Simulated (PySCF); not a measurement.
BAs: single-point calculation

The run: single-point calculation of BAs. Method and program: RHF/sbkjc, polarizability (PySCF 2.14.0).

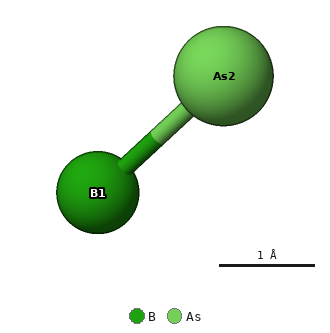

The structure as given in the input (ball-and-stick view, seen at an oblique angle; atoms are numbered from 1 in the order of the input). Bond lengths as drawn: As–B 1.99 Å.

Key numbers

- outcome: converged
- SCF energy: −8.518273 hartree
- dipole moment: 1.32 D
- hardware: 1 CPU thread, shared host

Input file
```python
from pyscf import gto, scf
from pyscf.prop.polarizability import rhf as pol

mol = gto.M(
    atom='B 0 0 0; As 0 0 1.99',
    basis='sbkjc',
    ecp={'B': 'sbkjc', 'As': 'sbkjc'},
    charge=0,
    spin=0,
    symmetry=True,
    verbose=4,
)
mf = scf.RHF(mol)
mf = mf.density_fit(auxbasis='weigend')
mf.kernel()
print('polarizability (a.u.)')
print(pol.Polarizability(mf).polarizability().round(4))
mf.dip_moment()
print('orbital energies (hartree):', mf.mo_energy[..., max(0, mol.nelec[1]-3):mol.nelec[0]+3].round(4))
```

Command:
```bash
OMP_NUM_THREADS=1 python input.py
```

Output
```
PySCF version 2.14.0

[INPUT] verbose = 4
[INPUT] num. atoms = 2
[INPUT] num. electrons = 8
[INPUT] charge = 0
[INPUT] spin (= nelec alpha-beta = 2S) = 0
[INPUT] symmetry True subgroup None
[INPUT] Mole.unit = angstrom
[INPUT] Symbol           X                Y                Z      unit          X                Y                Z       unit  Magmom
[INPUT]  1 B      0.000000000000   0.000000000000   0.000000000000 AA    0.000000000000   0.000000000000   0.000000000000 Bohr   0.0
[INPUT]  2 As     0.000000000000   0.000000000000   1.990000000000 AA    0.000000000000   0.000000000000   3.760554987884 Bohr   0.0

nuclear repulsion = 3.98877294663317
point group symmetry = Coov
symmetry origin: [0.         0.         3.26574512]
symmetry axis x: [1. 0. 0.]
symmetry axis y: [0. 1. 0.]
symmetry axis z: [0. 0. 1.]
num. orbitals of irrep A1 = 8
num. orbitals of irrep E1x = 4
num. orbitals of irrep E1y = 4
number of shells = 8
number of NR pGTOs = 36
number of NR cGTOs = 16
basis = sbkjc
ecp = {'B': 'sbkjc', 'As': 'sbkjc'}

******** <class 'pyscf.df.df_jk.DFSymAdaptedRHF'> ********
method = DFSymAdaptedRHF
initial guess = minao
damping factor = 0
level_shift factor = 0
DIIS = <class 'pyscf.scf.diis.CDIIS'>
diis_start_cycle = 1
diis_space = 8
diis_damp = 0
SCF conv_tol = 1e-09
SCF conv_tol_grad = None
SCF max_cycles = 50
direct_scf = False
Freeze 0 electrons in irreps []
    8 free electrons in irreps A1 E1x E1y
Set gradient conv threshold to 3.16228e-05
Initial guess from minao.
******** <class 'pyscf.df.df.DF'> ********
auxbasis = weigend
init E= -7.98850962414701
HOMO (E1y) = -0.104869627998227  LUMO (A1) = -0.0627603206473341  gap/eV = 1.14585
cycle= 1 E= -8.4041294304821  delta_E= -0.416  |g|= 0.376  |ddm|= 2.28
HOMO (E1y) = -0.315071567325765  LUMO (A1) = -0.171373303450823  gap/eV = 3.91023
cycle= 2 E= -8.34994228998116  delta_E= 0.0542  |g|= 0.62  |ddm|= 1.26
HOMO (E1y) = -0.316234089808698  LUMO (A1) = -0.109143860342842  gap/eV = 5.63521
cycle= 3 E= -8.51574842877072  delta_E= -0.166  |g|= 0.0491  |ddm|= 0.638
HOMO (E1y) = -0.31429458347545  LUMO (A1) = -0.0859919113648383  gap/eV = 6.21243
cycle= 4 E= -8.51749024813063  delta_E= -0.00174  |g|= 0.0188  |ddm|= 0.0939
HOMO (E1y) = -0.313531753615237  LUMO (A1) = -0.0817920672691571  gap/eV = 6.30596
cycle= 5 E= -8.51810913467371  delta_E= -0.000619  |g|= 0.00741  |ddm|= 0.077
HOMO (E1y) = -0.313059153069142  LUMO (A1) = -0.0810416000457687  gap/eV = 6.31352
cycle= 6 E= -8.51826990783441  delta_E= -0.000161  |g|= 0.00131  |ddm|= 0.0544
HOMO (E1y) = -0.312888782116118  LUMO (A1) = -0.0806501566456932  gap/eV = 6.31953
cycle= 7 E= -8.51827309369639  delta_E= -3.19e-06  |g|= 0.000148  |ddm|= 0.00826
HOMO (E1y) = -0.312906358268127  LUMO (A1) = -0.0806516124292133  gap/eV = 6.31997
cycle= 8 E= -8.51827310733309  delta_E= -1.36e-08  |g|= 1.73e-05  |ddm|= 0.000503
HOMO (E1y) = -0.3128991252446  LUMO (A1) = -0.0806447089782213  gap/eV = 6.31996
cycle= 9 E= -8.51827310759281  delta_E= -2.6e-10  |g|= 6.26e-06  |ddm|= 0.000143
```

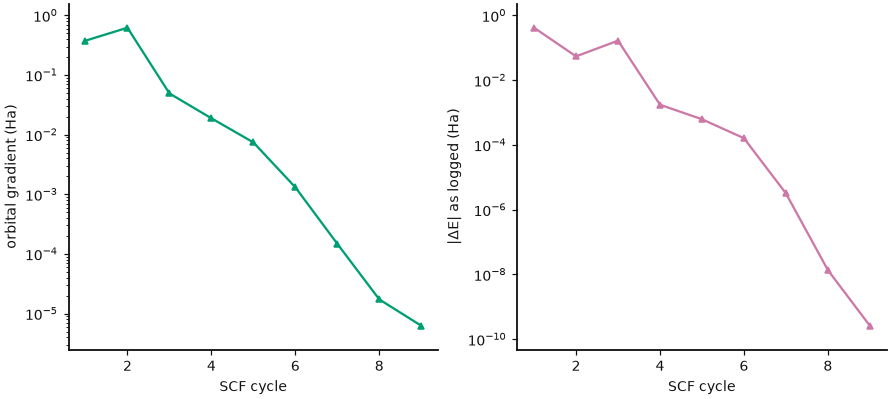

Convergence of the self-consistent field: orbital gradient and size of the energy change against the SCF cycle. The residual falls almost steadily, with no more than small rises.

```
HOMO (E1y) = -0.312900396405632  LUMO (A1) = -0.0806436044034804  gap/eV = 6.32003
Extra cycle  E= -8.51827310761686  delta_E= -2.4e-11  |g|= 4.47e-06  |ddm|= 2.88e-05
converged SCF energy = -8.51827310761686
polarizability (a.u.)
Isotropic polarizability -0.786451634909
Polarizability anisotropy 115.399290145
[[-39.2529  -0.      -0.    ]
 [ -0.     -39.2529  -0.    ]
 [ -0.      -0.      76.1464]]
Dipole moment(X, Y, Z, Debye):  0.00000,  0.00000, -1.31686
orbital energies (hartree): [-0.502  -0.3129 -0.3129 -0.0806  0.0349  0.0349]
```

Run time: the PySCF run behind this (2 atoms in its input) took 0.35 s on one thread of AMD EPYC 9R45. The machine was shared with other jobs.
